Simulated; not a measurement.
## Run report: GeH$_{3}$Cl$_{2}$F, molecular dynamics (part 1 of 3)

GeH$_{3}$Cl$_{2}$F, computed with RKS PBE/def2-SVP.

It belongs to a series of runs on one base structure; here: dynamics from the highest image of the converged band. Figures and captions count atoms from 1; the log counts them from 0 in places.

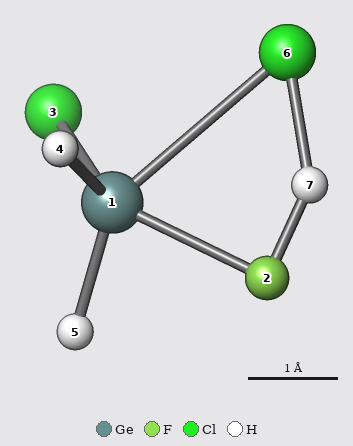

*The input geometry (ball-and-stick view, seen at a tilt; atoms are numbered from 1 in the order of the input). Sticks mark near contacts.*

Bond lengths as drawn: Cl–Ge 2.18 to 2.60 Å, Cl–H 1.56 Å, F–Ge 2.02 Å, F–H 1.15 Å and Ge–H 1.54 to 1.55 Å.

**Input file**
```yaml
crystal:
  periodic: [false, false, false]
  atoms:
    - { symbol: Ge, position_ang: [0.136159, 0.136542, -0.088917] }
    - { symbol: F, position_ang: [-0.193309, 0.149206, 1.90796] }
    - { symbol: Cl, position_ang: [1.883888, -0.234981, -1.335573] }
    - { symbol: H, position_ang: [-0.785619, 1.239243, -0.640849] }
    - { symbol: H, position_ang: [-0.463213, -1.289647, -0.019439] }
    - { symbol: Cl, position_ang: [1.501077, 1.955529, 1.16863] }
    - { symbol: H, position_ang: [0.539117, 1.037005, 1.976088] }
basis:
  gaussian: { orbitals: def2-SVP }
hamiltonian:
  xc: pbe
md:
  timestep: 0.5
  n_steps: 200
  ensemble: nve
  temperature: 100.0
  initial_velocities: maxwell_boltzmann
  seed: 3469
```

Launch command:
```bash
dft run input.yaml --threads 2 --pin off --max-ram 3072MiB --backend cpu --events-out ev --progress --plain --runs-dir out
```

**Output**
```
Engine: dft, aarch64-unknown-linux-gnu
Functional definition: PBE
  parameter kappa = 0.804
  parameter beta = 0.06672455060314922
  exchange = pbe_x(kappa = kappa, mu = beta*pi^2/3)
  correlation = pbe_c(beta = beta)
1063 factors; their error is unknown
mean field evaluation 1: about -84289.9699 eV, gradient 3.6e1 eV
mean field evaluation 2: about -84284.2365 eV, gradient 7.1e1 eV
mean field evaluation 4: about -84291.8775 eV, gradient 3.6e0 eV
mean field evaluation 8: about -84291.8421 eV, gradient 1.2e-1 eV
mean field -84291.84217544 eV, -3097.6680648849 hartree, gradient 7.9e-5 eV, S^2 0.000000; 0 other end points of the search recorded, 0 dependent functions left out
the calculation of the forces begins
reference -84291.84220519 eV, -3097.6680659780 hartree; 39, 39 occupied and 58, 58 virtual orbitals, 1063 factors
md step     0: t =     0.00 fs  T =   100.0 K  F+E_penalty+E_count = -84291.84217544 eV  E_kin = 0.064630 eV  conserved = -84291.77754544 eV  (25 SCF iters)
these checks for a lower state are left out or cut short: starts, cluster_reference, orbital_swaps, neighbouring_geometries, increment
1063 factors; their error is unknown
mean field evaluation 16: about -84291.9053 eV, gradient 5.5e-1 eV
mean field -84291.84092603 eV, -3097.6680189696 hartree, gradient 2.3e-5 eV, S^2 0.000000; 0 other end points of the search recorded, 0 dependent functions left out
the calculation of the forces begins
reference -84291.84095574 eV, -3097.6680200616 hartree; 39, 39 occupied and 58, 58 virtual orbitals, 1063 factors
md step     1: t =     0.50 fs  T =    98.1 K  F+E_penalty+E_count = -84291.84092603 eV  E_kin = 0.063386 eV  conserved = -84291.77753974 eV  (28 SCF iters)
[... from here on the SCF iterations and repeated set-up lines of each step are left out, up to the last step ...]
md step     2: t =     1.00 fs  T =    92.7 K  F+E_penalty+E_count = -84291.83745258 eV  E_kin = 0.059940 eV  conserved = -84291.77751244 eV  (28 SCF iters)
md step     3: t =     1.50 fs  T =    84.7 K  F+E_penalty+E_count = -84291.83221126 eV  E_kin = 0.054745 eV  conserved = -84291.77746659 eV  (27 SCF iters)
md step     4: t =     2.00 fs  T =    75.1 K  F+E_penalty+E_count = -84291.82594704 eV  E_kin = 0.048538 eV  conserved = -84291.77740917 eV  (28 SCF iters)
md step     5: t =     2.50 fs  T =    65.3 K  F+E_penalty+E_count = -84291.81958060 eV  E_kin = 0.042230 eV  conserved = -84291.77735041 eV  (28 SCF iters)
md step     6: t =     3.00 fs  T =    56.9 K  F+E_penalty+E_count = -84291.81404870 eV  E_kin = 0.036747 eV  conserved = -84291.77730134 eV  (28 SCF iters)
md step     7: t =     3.50 fs  T =    50.8 K  F+E_penalty+E_count = -84291.81013012 eV  E_kin = 0.032858 eV  conserved = -84291.77727171 eV  (28 SCF iters)
md step     8: t =     4.00 fs  T =    48.0 K  F+E_penalty+E_count = -84291.80829515 eV  E_kin = 0.031028 eV  conserved = -84291.77726717 eV  (23 SCF iters)
md step     9: t =     4.50 fs  T =    48.5 K  F+E_penalty+E_count = -84291.80861800 eV  E_kin = 0.031330 eV  conserved = -84291.77728785 eV  (23 SCF iters)
md step    10: t =     5.00 fs  T =    51.7 K  F+E_penalty+E_count = -84291.81077425 eV  E_kin = 0.033446 eV  conserved = -84291.77732850 eV  (23 SCF iters)
md step    11: t =     5.50 fs  T =    56.8 K  F+E_penalty+E_count = -84291.81412188 eV  E_kin = 0.036742 eV  conserved = -84291.77738004 eV  (29 SCF iters)
md step    12: t =     6.00 fs  T =    62.5 K  F+E_penalty+E_count = -84291.81784195 eV  E_kin = 0.040410 eV  conserved = -84291.77743204 eV  (28 SCF iters)
md step    13: t =     6.50 fs  T =    67.5 K  F+E_penalty+E_count = -84291.82110122 eV  E_kin = 0.043626 eV  conserved = -84291.77747525 eV  (28 SCF iters)
md step    14: t =     7.00 fs  T =    70.7 K  F+E_penalty+E_count = -84291.82319910 eV  E_kin = 0.045696 eV  conserved = -84291.77750306 eV  (28 SCF iters)
md step    15: t =     7.50 fs  T =    71.4 K  F+E_penalty+E_count = -84291.82367356 eV  E_kin = 0.046161 eV  conserved = -84291.77751265 eV  (28 SCF iters)
md step    16: t =     8.00 fs  T =    69.4 K  F+E_penalty+E_count = -84291.82235276 eV  E_kin = 0.044849 eV  conserved = -84291.77750397 eV  (27 SCF iters)
md step    17: t =     8.50 fs  T =    64.8 K  F+E_penalty+E_count = -84291.81935679 eV  E_kin = 0.041877 eV  conserved = -84291.77747966 eV  (28 SCF iters)
md step    18: t =     9.00 fs  T =    58.2 K  F+E_penalty+E_count = -84291.81505761 eV  E_kin = 0.037614 eV  conserved = -84291.77744400 eV  (26 SCF iters)
md step    19: t =     9.50 fs  T =    50.5 K  F+E_penalty+E_count = -84291.81001058 eV  E_kin = 0.032608 eV  conserved = -84291.77740243 eV  (28 SCF iters)
md step    20: t =    10.00 fs  T =    42.6 K  F+E_penalty+E_count = -84291.80486852 eV  E_kin = 0.027508 eV  conserved = -84291.77736069 eV  (28 SCF iters)
md step    21: t =    10.50 fs  T =    35.5 K  F+E_penalty+E_count = -84291.80028950 eV  E_kin = 0.022965 eV  conserved = -84291.77732438 eV  (28 SCF iters)
md step    22: t =    11.00 fs  T =    30.2 K  F+E_penalty+E_count = -84291.79684696 eV  E_kin = 0.019549 eV  conserved = -84291.77729836 eV  (28 SCF iters)
md step    23: t =    11.50 fs  T =    27.3 K  F+E_penalty+E_count = -84291.79495126 eV  E_kin = 0.017665 eV  conserved = -84291.77728626 eV  (28 SCF iters)
md step    24: t =    12.00 fs  T =    27.1 K  F+E_penalty+E_count = -84291.79479148 eV  E_kin = 0.017501 eV  conserved = -84291.77729001 eV  (28 SCF iters)
md step    25: t =    12.50 fs  T =    29.4 K  F+E_penalty+E_count = -84291.79630513 eV  E_kin = 0.018996 eV  conserved = -84291.77730949 eV  (28 SCF iters)
md step    26: t =    13.00 fs  T =    33.8 K  F+E_penalty+E_count = -84291.79918095 eV  E_kin = 0.021839 eV  conserved = -84291.77734236 eV  (28 SCF iters)
md step    27: t =    13.50 fs  T =    39.5 K  F+E_penalty+E_count = -84291.80289698 eV  E_kin = 0.025513 eV  conserved = -84291.77738430 eV  (28 SCF iters)
md step    28: t =    14.00 fs  T =    45.4 K  F+E_penalty+E_count = -84291.80679036 eV  E_kin = 0.029361 eV  conserved = -84291.77742950 eV  (28 SCF iters)
md step    29: t =    14.50 fs  T =    50.6 K  F+E_penalty+E_count = -84291.81015152 eV  E_kin = 0.032681 eV  conserved = -84291.77747084 eV  (28 SCF iters)
md step    30: t =    15.00 fs  T =    53.9 K  F+E_penalty+E_count = -84291.81233432 eV  E_kin = 0.034832 eV  conserved = -84291.77750254 eV  (28 SCF iters)
md step    31: t =    15.50 fs  T =    54.7 K  F+E_penalty+E_count = -84291.81286029 eV  E_kin = 0.035343 eV  conserved = -84291.77751724 eV  (28 SCF iters)
md step    32: t =    16.00 fs  T =    52.6 K  F+E_penalty+E_count = -84291.81151507 eV  E_kin = 0.034003 eV  conserved = -84291.77751179 eV  (28 SCF iters)
md step    33: t =    16.50 fs  T =    47.8 K  F+E_penalty+E_count = -84291.80840349 eV  E_kin = 0.030918 eV  conserved = -84291.77748543 eV  (28 SCF iters)
md step    34: t =    17.00 fs  T =    41.0 K  F+E_penalty+E_count = -84291.80395912 eV  E_kin = 0.026517 eV  conserved = -84291.77744169 eV  (28 SCF iters)
md step    35: t =    17.50 fs  T =    33.3 K  F+E_penalty+E_count = -84291.79889066 eV  E_kin = 0.021504 eV  conserved = -84291.77738694 eV  (27 SCF iters)
md step    36: t =    18.00 fs  T =    25.9 K  F+E_penalty+E_count = -84291.79407139 eV  E_kin = 0.016740 eV  conserved = -84291.77733154 eV  (29 SCF iters)
md step    37: t =    18.50 fs  T =    20.3 K  F+E_penalty+E_count = -84291.79037973 eV  E_kin = 0.013093 eV  conserved = -84291.77728651 eV  (28 SCF iters)
md step    38: t =    19.00 fs  T =    17.4 K  F+E_penalty+E_count = -84291.78852691 eV  E_kin = 0.011266 eV  conserved = -84291.77726135 eV  (21 SCF iters)
md step    39: t =    19.50 fs  T =    18.0 K  F+E_penalty+E_count = -84291.78890954 eV  E_kin = 0.011648 eV  conserved = -84291.77726149 eV  (23 SCF iters)
md step    40: t =    20.00 fs  T =    22.0 K  F+E_penalty+E_count = -84291.79152559 eV  E_kin = 0.014239 eV  conserved = -84291.77728680 eV  (23 SCF iters)
md step    41: t =    20.50 fs  T =    28.8 K  F+E_penalty+E_count = -84291.79597601 eV  E_kin = 0.018644 eV  conserved = -84291.77733174 eV  (29 SCF iters)
md step    42: t =    21.00 fs  T =    37.4 K  F+E_penalty+E_count = -84291.80154992 eV  E_kin = 0.024163 eV  conserved = -84291.77738701 eV  (27 SCF iters)
md step    43: t =    21.50 fs  T =    46.3 K  F+E_penalty+E_count = -84291.80736879 eV  E_kin = 0.029927 eV  conserved = -84291.77744203 eV  (27 SCF iters)
md step    44: t =    22.00 fs  T =    54.3 K  F+E_penalty+E_count = -84291.81255088 eV  E_kin = 0.035064 eV  conserved = -84291.77748680 eV  (28 SCF iters)
md step    45: t =    22.50 fs  T =    60.1 K  F+E_penalty+E_count = -84291.81636216 eV  E_kin = 0.038846 eV  conserved = -84291.77751617 eV  (28 SCF iters)
md step    46: t =    23.00 fs  T =    63.1 K  F+E_penalty+E_count = -84291.81831740 eV  E_kin = 0.040791 eV  conserved = -84291.77752624 eV  (28 SCF iters)
md step    47: t =    23.50 fs  T =    63.0 K  F+E_penalty+E_count = -84291.81823471 eV  E_kin = 0.040717 eV  conserved = -84291.77751764 eV  (27 SCF iters)
md step    48: t =    24.00 fs  T =    59.9 K  F+E_penalty+E_count = -84291.81623347 eV  E_kin = 0.038741 eV  conserved = -84291.77749294 eV  (28 SCF iters)
md step    49: t =    24.50 fs  T =    54.5 K  F+E_penalty+E_count = -84291.81269376 eV  E_kin = 0.035237 eV  conserved = -84291.77745635 eV  (28 SCF iters)
md step    50: t =    25.00 fs  T =    47.6 K  F+E_penalty+E_count = -84291.80818798 eV  E_kin = 0.030775 eV  conserved = -84291.77741328 eV  (28 SCF iters)
md step    51: t =    25.50 fs  T =    40.3 K  F+E_penalty+E_count = -84291.80339599 eV  E_kin = 0.026027 eV  conserved = -84291.77736932 eV  (28 SCF iters)
md step    52: t =    26.00 fs  T =    33.6 K  F+E_penalty+E_count = -84291.79901515 eV  E_kin = 0.021685 eV  conserved = -84291.77732990 eV  (28 SCF iters)
md step    53: t =    26.50 fs  T =    28.4 K  F+E_penalty+E_count = -84291.79567247 eV  E_kin = 0.018373 eV  conserved = -84291.77729984 eV  (28 SCF iters)
md step    54: t =    27.00 fs  T =    25.6 K  F+E_penalty+E_count = -84291.79384659 eV  E_kin = 0.016564 eV  conserved = -84291.77728292 eV  (28 SCF iters)
md step    55: t =    27.50 fs  T =    25.6 K  F+E_penalty+E_count = -84291.79380705 eV  E_kin = 0.016526 eV  conserved = -84291.77728145 eV  (28 SCF iters)
md step    56: t =    28.00 fs  T =    28.3 K  F+E_penalty+E_count = -84291.79557757 eV  E_kin = 0.018282 eV  conserved = -84291.77729599 eV  (28 SCF iters)
md step    57: t =    28.50 fs  T =    33.4 K  F+E_penalty+E_count = -84291.79892889 eV  E_kin = 0.021604 eV  conserved = -84291.77732480 eV  (28 SCF iters)
md step    58: t =    29.00 fs  T =    40.3 K  F+E_penalty+E_count = -84291.80340497 eV  E_kin = 0.026041 eV  conserved = -84291.77736445 eV  (26 SCF iters)
md step    59: t =    29.50 fs  T =    47.9 K  F+E_penalty+E_count = -84291.80838014 eV  E_kin = 0.030970 eV  conserved = -84291.77740969 eV  (28 SCF iters)
md step    60: t =    30.00 fs  T =    55.2 K  F+E_penalty+E_count = -84291.81314365 eV  E_kin = 0.035690 eV  conserved = -84291.77745411 eV  (28 SCF iters)
md step    61: t =    30.50 fs  T =    61.1 K  F+E_penalty+E_count = -84291.81700213 eV  E_kin = 0.039511 eV  conserved = -84291.77749076 eV  (28 SCF iters)
md step    62: t =    31.00 fs  T =    64.8 K  F+E_penalty+E_count = -84291.81938857 eV  E_kin = 0.041875 eV  conserved = -84291.77751355 eV  (28 SCF iters)
md step    63: t =    31.50 fs  T =    65.7 K  F+E_penalty+E_count = -84291.81996060 eV  E_kin = 0.042443 eV  conserved = -84291.77751766 eV  (28 SCF iters)
md step    64: t =    32.00 fs  T =    63.7 K  F+E_penalty+E_count = -84291.81867306 eV  E_kin = 0.041172 eV  conserved = -84291.77750107 eV  (28 SCF iters)
md step    65: t =    32.50 fs  T =    59.3 K  F+E_penalty+E_count = -84291.81580629 eV  E_kin = 0.038341 eV  conserved = -84291.77746571 eV  (28 SCF iters)
md step    66: t =    33.00 fs  T =    53.4 K  F+E_penalty+E_count = -84291.81193595 eV  E_kin = 0.034519 eV  conserved = -84291.77741711 eV  (28 SCF iters)
md step    67: t =    33.50 fs  T =    47.2 K  F+E_penalty+E_count = -84291.80784205 eV  E_kin = 0.030478 eV  conserved = -84291.77736405 eV  (28 SCF iters)
md step    68: t =    34.00 fs  T =    41.9 K  F+E_penalty+E_count = -84291.80436690 eV  E_kin = 0.027050 eV  conserved = -84291.77731739 eV  (28 SCF iters)
md step    69: t =    34.50 fs  T =    38.6 K  F+E_penalty+E_count = -84291.80224716 eV  E_kin = 0.024960 eV  conserved = -84291.77728706 eV  (28 SCF iters)
md step    70: t =    35.00 fs  T =    38.2 K  F+E_penalty+E_count = -84291.80195991 eV  E_kin = 0.024680 eV  conserved = -84291.77727960 eV  (23 SCF iters)
md step    71: t =    35.50 fs  T =    40.7 K  F+E_penalty+E_count = -84291.80362165 eV  E_kin = 0.026325 eV  conserved = -84291.77729659 eV  (23 SCF iters)
md step    72: t =    36.00 fs  T =    45.8 K  F+E_penalty+E_count = -84291.80696591 eV  E_kin = 0.029632 eV  conserved = -84291.77733354 eV  (29 SCF iters)
md step    73: t =    36.50 fs  T =    52.6 K  F+E_penalty+E_count = -84291.81140711 eV  E_kin = 0.034025 eV  conserved = -84291.77738242 eV  (29 SCF iters)
md step    74: t =    37.00 fs  T =    59.9 K  F+E_penalty+E_count = -84291.81616716 eV  E_kin = 0.038734 eV  conserved = -84291.77743320 eV  (29 SCF iters)
md step    75: t =    37.50 fs  T =    66.5 K  F+E_penalty+E_count = -84291.82043243 eV  E_kin = 0.042956 eV  conserved = -84291.77747637 eV  (29 SCF iters)
md step    76: t =    38.00 fs  T =    71.2 K  F+E_penalty+E_count = -84291.82350223 eV  E_kin = 0.045997 eV  conserved = -84291.77750524 eV  (28 SCF iters)
md step    77: t =    38.50 fs  T =    73.3 K  F+E_penalty+E_count = -84291.82489860 eV  E_kin = 0.047383 eV  conserved = -84291.77751604 eV  (26 SCF iters)
md step    78: t =    39.00 fs  T =    72.6 K  F+E_penalty+E_count = -84291.82442610 eV  E_kin = 0.046917 eV  conserved = -84291.77750916 eV  (28 SCF iters)
md step    79: t =    39.50 fs  T =    69.1 K  F+E_penalty+E_count = -84291.82217645 eV  E_kin = 0.044690 eV  conserved = -84291.77748633 eV  (28 SCF iters)
md step    80: t =    40.00 fs  T =    63.5 K  F+E_penalty+E_count = -84291.81849544 eV  E_kin = 0.041043 eV  conserved = -84291.77745210 eV  (28 SCF iters)
md step    81: t =    40.50 fs  T =    56.5 K  F+E_penalty+E_count = -84291.81391699 eV  E_kin = 0.036505 eV  conserved = -84291.77741152 eV  (28 SCF iters)
md step    82: t =    41.00 fs  T =    49.1 K  F+E_penalty+E_count = -84291.80908238 eV  E_kin = 0.031713 eV  conserved = -84291.77736963 eV  (28 SCF iters)
md step    83: t =    41.50 fs  T =    42.3 K  F+E_penalty+E_count = -84291.80465390 eV  E_kin = 0.027322 eV  conserved = -84291.77733198 eV  (29 SCF iters)
md step    84: t =    42.00 fs  T =    37.0 K  F+E_penalty+E_count = -84291.80122850 eV  E_kin = 0.023925 eV  conserved = -84291.77730329 eV  (23 SCF iters)
md step    85: t =    42.50 fs  T =    34.0 K  F+E_penalty+E_count = -84291.79926145 eV  E_kin = 0.021974 eV  conserved = -84291.77728736 eV  (23 SCF iters)
md step    86: t =    43.00 fs  T =    33.6 K  F+E_penalty+E_count = -84291.79900546 eV  E_kin = 0.021719 eV  conserved = -84291.77728665 eV  (23 SCF iters)
md step    87: t =    43.50 fs  T =    35.9 K  F+E_penalty+E_count = -84291.80047208 eV  E_kin = 0.023170 eV  conserved = -84291.77730169 eV  (22 SCF iters)
md step    88: t =    44.00 fs  T =    40.4 K  F+E_penalty+E_count = -84291.80342220 eV  E_kin = 0.026091 eV  conserved = -84291.77733123 eV  (22 SCF iters)
md step    89: t =    44.50 fs  T =    46.4 K  F+E_penalty+E_count = -84291.80738810 eV  E_kin = 0.030016 eV  conserved = -84291.77737193 eV  (29 SCF iters)
md step    90: t =    45.00 fs  T =    53.1 K  F+E_penalty+E_count = -84291.81172742 eV  E_kin = 0.034310 eV  conserved = -84291.77741784 eV  (29 SCF iters)
md step    91: t =    45.50 fs  T =    59.2 K  F+E_penalty+E_count = -84291.81570978 eV  E_kin = 0.038246 eV  conserved = -84291.77746387 eV  (28 SCF iters)
md step    92: t =    46.00 fs  T =    63.6 K  F+E_penalty+E_count = -84291.81861678 eV  E_kin = 0.041114 eV  conserved = -84291.77750244 eV  (28 SCF iters)
md step    93: t =    46.50 fs  T =    65.5 K  F+E_penalty+E_count = -84291.81985658 eV  E_kin = 0.042330 eV  conserved = -84291.77752635 eV  (28 SCF iters)
md step    94: t =    47.00 fs  T =    64.3 K  F+E_penalty+E_count = -84291.81907018 eV  E_kin = 0.041540 eV  conserved = -84291.77753062 eV  (28 SCF iters)
md step    95: t =    47.50 fs  T =    59.9 K  F+E_penalty+E_count = -84291.81621087 eV  E_kin = 0.038698 eV  conserved = -84291.77751286 eV  (28 SCF iters)
md step    96: t =    48.00 fs  T =    52.8 K  F+E_penalty+E_count = -84291.81158062 eV  E_kin = 0.034106 eV  conserved = -84291.77747429 eV  (27 SCF iters)
md step    97: t =    48.50 fs  T =    43.9 K  F+E_penalty+E_count = -84291.80580746 eV  E_kin = 0.028387 eV  conserved = -84291.77742049 eV  (26 SCF iters)
md step    98: t =    49.00 fs  T =    34.7 K  F+E_penalty+E_count = -84291.79975621 eV  E_kin = 0.022396 eV  conserved = -84291.77736041 eV  (28 SCF iters)
md step    99: t =    49.50 fs  T =    26.4 K  F+E_penalty+E_count = -84291.79438302 eV  E_kin = 0.017077 eV  conserved = -84291.77730555 eV  (28 SCF iters)
md step   100: t =    50.00 fs  T =    20.6 K  F+E_penalty+E_count = -84291.79055641 eV  E_kin = 0.013289 eV  conserved = -84291.77726695 eV  (23 SCF iters)
md step   101: t =    50.50 fs  T =    18.0 K  F+E_penalty+E_count = -84291.78888620 eV  E_kin = 0.011634 eV  conserved = -84291.77725240 eV  (22 SCF iters)
md step   102: t =    51.00 fs  T =    19.1 K  F+E_penalty+E_count = -84291.78960277 eV  E_kin = 0.012338 eV  conserved = -84291.77726438 eV  (23 SCF iters)
md step   103: t =    51.50 fs  T =    23.5 K  F+E_penalty+E_count = -84291.79251820 eV  E_kin = 0.015219 eV  conserved = -84291.77729949 eV  (22 SCF iters)
md step   104: t =    52.00 fs  T =    30.5 K  F+E_penalty+E_count = -84291.79707837 eV  E_kin = 0.019729 eV  conserved = -84291.77734956 eV  (23 SCF iters)
md step   105: t =    52.50 fs  T =    38.8 K  F+E_penalty+E_count = -84291.80248881 eV  E_kin = 0.025085 eV  conserved = -84291.77740407 eV  (29 SCF iters)
md step   106: t =    53.00 fs  T =    47.1 K  F+E_penalty+E_count = -84291.80787818 eV  E_kin = 0.030425 eV  conserved = -84291.77745281 eV  (29 SCF iters)
md step   107: t =    53.50 fs  T =    54.1 K  F+E_penalty+E_count = -84291.81245850 eV  E_kin = 0.034970 eV  conserved = -84291.77748820 eV  (28 SCF iters)
```

The PBE/def2-SVP dynamics run behind this (7 atoms in its input) needed 4.9 min of wall time on 2 threads of Arm Neoverse V2, with a peak memory of 0.15 GiB. The host was shared, so the time is rough. The program was a development build.
